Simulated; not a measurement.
SnH$_{3}$OCl$_{3}$: several calculations on one system

**1. Relaxation**

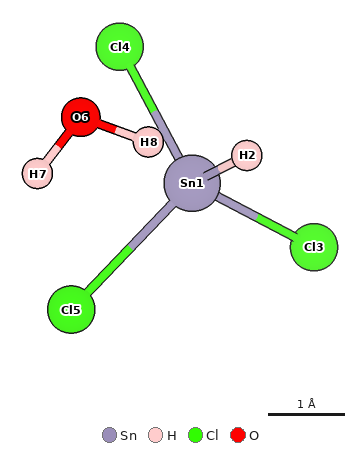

Starting structure of SnH3OCl3. A ball-and-stick model, seen from a free direction.

The run was meant to prepare an end point of a later path (reaction) calculation, from a guessed geometry; whether the relaxed structure still is that end point isn't judged here.

Method: RKS BHLYP/def2-SVP.

Input file:
```yaml
crystal:
  periodic: [false, false, false]
  atoms:
    - { symbol: Sn, position_ang: [0.217845, 0.129824, -0.195969] }
    - { symbol: H, position_ang: [-0.027558, 0.103292, 1.510982] }
    - { symbol: Cl, position_ang: [2.494571, -0.03983, -0.659553] }
    - { symbol: Cl, position_ang: [-0.521743, 2.053507, -1.253166] }
    - { symbol: Cl, position_ang: [-0.802907, -1.72486, -1.174737] }
    - { symbol: O, position_ang: [-2.540241, -0.020052, 1.325297] }
    - { symbol: H, position_ang: [-2.903203, -0.84513, 1.003838] }
    - { symbol: H, position_ang: [-1.812865, -0.286451, 1.919908] }
basis:
  gaussian: { orbitals: def2-SVP }
hamiltonian:
  xc: { name: BHLYP }
relax:
  f_tol: 0.03
  max_steps: 50
```

Run as
```bash
dft run input.yaml --threads 2 --pin off --max-ram 3072MiB --backend cpu --events-out ev --progress --plain --runs-dir out
```

### What does the optimiser find from here?

The energy falls by 0.414 eV in 19 accepted moves (21 points after the start). The largest force component goes from 1.1 to 0.029 eV/Å. The line search rejected the trial steps at points 2, 20 of the run, counted from 0. The largest moves after the best rigid fit, 1.38 Å, are those of H7 and H8. By element the largest moves are H 1.38 Å, Cl 0.69 Å, O 0.46 Å, Sn 0.35 Å. Among the contacts that change: Sn1–O6 3.153 → 2.566 Å, Sn1–H2 1.725 → 1.683 Å, Sn1–Cl4 2.316 → 2.350 Å, Sn1–Cl3 2.330 → 2.350 Å. Bond angles that change, for instance: H2–Sn1–Cl5 109.9° → 117.7°, Cl3–Sn1–Cl5 106.6° → 101.1°, Cl3–Sn1–Cl4 106.4° → 101.2°.

Final geometry:

```xyz
8

Sn    0.1882    0.0121    0.1317
H     0.5697    0.1319    1.7661
Cl    2.2426    0.1778   -0.9980
Cl   -1.0110    1.7821   -0.8439
Cl   -0.5974   -2.0572   -0.6568
O    -2.1165   -0.1778    1.2446
H    -2.6696    0.5101    0.8704
H    -2.5021   -1.0086    0.9625
```

After the run, drawn alike:

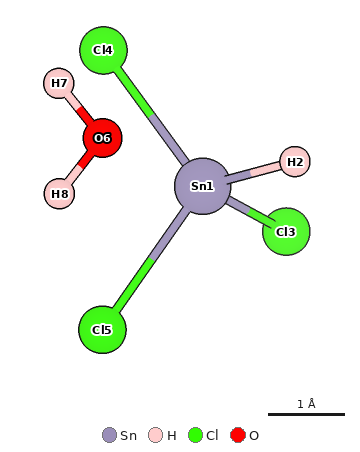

**2. Relaxation**

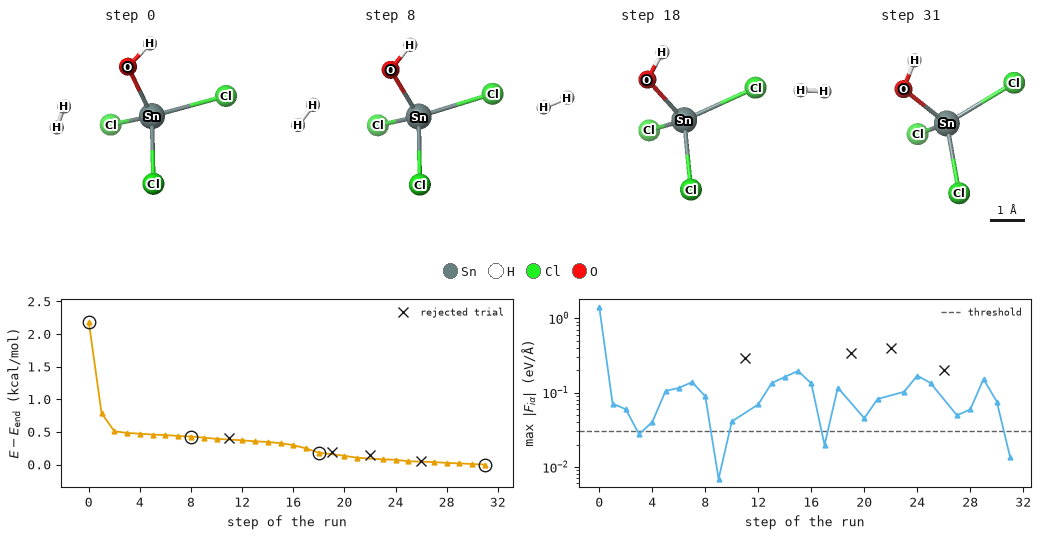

Frames of a relaxation of SnH3OCl3, marked on the history of the run. A ball-and-stick model, seen at a tilt.

The run was meant to prepare an end point of a later path (reaction) calculation, from a guessed geometry; whether the relaxed structure still is that end point isn't judged here.

Method: RKS BHLYP/def2-SVP.

The input:
```yaml
crystal:
  periodic: [false, false, false]
  atoms:
    - { symbol: Sn, position_ang: [-0.562108, -0.211953, -0.441388] }
    - { symbol: H, position_ang: [-0.052889, 1.040081, 2.173026] }
    - { symbol: Cl, position_ang: [1.581946, -0.843937, 0.148183] }
    - { symbol: Cl, position_ang: [-0.616957, 2.046972, -0.930318] }
    - { symbol: Cl, position_ang: [-1.19527, -1.404868, -2.333265] }
    - { symbol: O, position_ang: [-1.853094, -0.665694, 0.955121] }
    - { symbol: H, position_ang: [-2.544353, -1.252747, 0.646216] }
    - { symbol: H, position_ang: [-0.653374, 0.662446, 2.259024] }
basis:
  gaussian: { orbitals: def2-SVP }
hamiltonian:
  xc: { name: BHLYP }
relax:
  f_tol: 0.03
  max_steps: 50
```

Run as
```bash
dft run input.yaml --threads 2 --pin off --max-ram 3072MiB --backend cpu --events-out ev --progress --plain --runs-dir out
```

Q: Describe the path.

A: The atom that moves furthest after the best rigid fit is H2 (1.85 Å). Largest moves by element: H 1.85 Å, Cl 0.95 Å, O 0.74 Å, Sn 0.56 Å. Near-neighbour distances that change, for instance: H2–H8 0.715 → 0.755 Å, Sn1–O6 1.955 → 1.946 Å. Bond angles that change, for instance: Cl5–Sn1–O6 106.4° → 108.6°, Cl4–Sn1–O6 111.2° → 109.1°, Cl3–Sn1–O6 111.5° → 109.5°. Over 27 accepted moves (31 points after the start) the energy falls by 2.19 kcal/mol. The largest force component goes from 1.4 to 0.014 eV/Å. The line search rejected the trial steps at points 11, 19, 22, 26 of the run, counted from 0. The forces were under the threshold at step 3 (counted from 0), but the run went on from there. From step 0 to 8: H2 moves most (0.62 Å), energy −1.76 kcal/mol. From step 8 to 18: H2 moves most (0.78 Å), energy −0.25 kcal/mol. From step 18 to 31: H2 moves most (0.55 Å), energy −0.18 kcal/mol.

```json
{"step": "0", "E − E(0), kcal/mol": "0.00", "largest force component, eV/Å": "1.3931", "note": ""}
{"step": "1", "E − E(0), kcal/mol": "-1.40", "largest force component, eV/Å": "0.0710", "note": ""}
{"step": "2", "E − E(0), kcal/mol": "-1.68", "largest force component, eV/Å": "0.0596", "note": ""}
{"step": "3", "E − E(0), kcal/mol": "-1.70", "largest force component, eV/Å": "0.0275", "note": ""}
{"step": "4", "E − E(0), kcal/mol": "-1.72", "largest force component, eV/Å": "0.0402", "note": ""}
{"step": "5", "E − E(0), kcal/mol": "-1.73", "largest force component, eV/Å": "0.1050", "note": ""}
{"step": "6", "E − E(0), kcal/mol": "-1.74", "largest force component, eV/Å": "0.1154", "note": ""}
{"step": "7", "E − E(0), kcal/mol": "-1.75", "largest force component, eV/Å": "0.1380", "note": ""}
{"step": "8", "E − E(0), kcal/mol": "-1.76", "largest force component, eV/Å": "0.0889", "note": ""}
{"step": "9", "E − E(0), kcal/mol": "-1.78", "largest force component, eV/Å": "0.0069", "note": ""}
{"step": "10", "E − E(0), kcal/mol": "-1.80", "largest force component, eV/Å": "0.0409", "note": ""}
{"step": "11", "E − E(0), kcal/mol": "-1.78", "largest force component, eV/Å": "0.2871", "note": "rejected"}
{"step": "12", "E − E(0), kcal/mol": "-1.82", "largest force component, eV/Å": "0.0694", "note": ""}
{"step": "13", "E − E(0), kcal/mol": "-1.83", "largest force component, eV/Å": "0.1335", "note": ""}
{"step": "14", "E − E(0), kcal/mol": "-1.84", "largest force component, eV/Å": "0.1623", "note": ""}
{"step": "16", "E − E(0), kcal/mol": "-1.89", "largest force component, eV/Å": "0.1324", "note": ""}
{"step": "17", "E − E(0), kcal/mol": "-1.94", "largest force component, eV/Å": "0.0197", "note": ""}
{"step": "18", "E − E(0), kcal/mol": "-2.01", "largest force component, eV/Å": "0.1163", "note": ""}
{"step": "19", "E − E(0), kcal/mol": "-1.99", "largest force component, eV/Å": "0.3417", "note": "rejected"}
{"step": "20", "E − E(0), kcal/mol": "-2.05", "largest force component, eV/Å": "0.0452", "note": ""}
{"step": "21", "E − E(0), kcal/mol": "-2.08", "largest force component, eV/Å": "0.0818", "note": ""}
{"step": "22", "E − E(0), kcal/mol": "-2.04", "largest force component, eV/Å": "0.3937", "note": "rejected"}
{"step": "23", "E − E(0), kcal/mol": "-2.11", "largest force component, eV/Å": "0.1023", "note": ""}
{"step": "24", "E − E(0), kcal/mol": "-2.12", "largest force component, eV/Å": "0.1689", "note": ""}
{"step": "25", "E − E(0), kcal/mol": "-2.14", "largest force component, eV/Å": "0.1342", "note": ""}
{"step": "27", "E − E(0), kcal/mol": "-2.15", "largest force component, eV/Å": "0.0493", "note": ""}
{"step": "28", "E − E(0), kcal/mol": "-2.16", "largest force component, eV/Å": "0.0593", "note": ""}
{"step": "29", "E − E(0), kcal/mol": "-2.17", "largest force component, eV/Å": "0.1517", "note": ""}
{"step": "30", "E − E(0), kcal/mol": "-2.18", "largest force component, eV/Å": "0.0756", "note": ""}
{"step": "31", "E − E(0), kcal/mol": "-2.19", "largest force component, eV/Å": "0.0137", "note": ""}
```

Limits of the set-up: the start holds two separate molecules, 2.2 Å apart at their closest, whose relative position is a soft coordinate and is computed without a dispersion correction.

**3. Path**

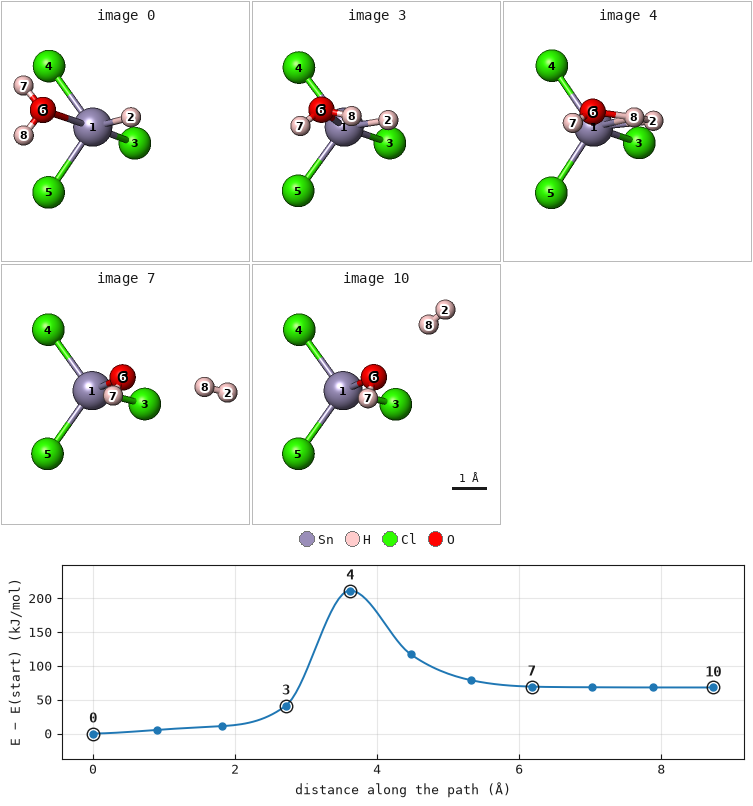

A search for the minimum-energy path of SnH3OCl3, made up at the start of SnHCl3 and H₂O by the nudged elastic band. Images are numbered from 0 (start) to 10 (end). The picture is a ball-and-stick view, seen from a free direction.

Computed with RKS BHLYP/def2-SVP. Run with 9 movable images; climbing image; force threshold 0.05 eV/Å; iteration limit 60; starting path through a guess of the saddle point.

Read off the barrier and say what moves.

Answer. Breaking: O6–H8 (0.96 → 1.29 at the top → 2.47 Å), Sn1–H2 (1.68 → 2.03 at the top → 4.92 Å). Forming: H2–H8 (3.37 → 0.96 at the top → 0.75 Å). The highest point, image 4, lies 211.5 kJ/mol above the start and 143.4 kJ/mol above the end; the end is at +68.2 kJ/mol relative to the start. The band converged in 19 iterations. The largest component of the band force went from 47 to 0.039 eV/Å. The climbing image converged on the top of the path. Its vibrational analysis gives 2 imaginary modes over 30i cm⁻¹, so it isn't confirmed as a transition state.

Wall times: BHLYP/def2-SVP relaxation (2 runs, 8 atoms), 42 to 58 s each; BHLYP/def2-SVP vibrational analysis, 58 s; BHLYP/def2-SVP path search (8 atoms), 4.8 min. They ran on 2 threads of AMD EPYC 9R45 (Zen 5). Each time covers all that its run computed. The hosts were shared with other jobs. The program was a development build.
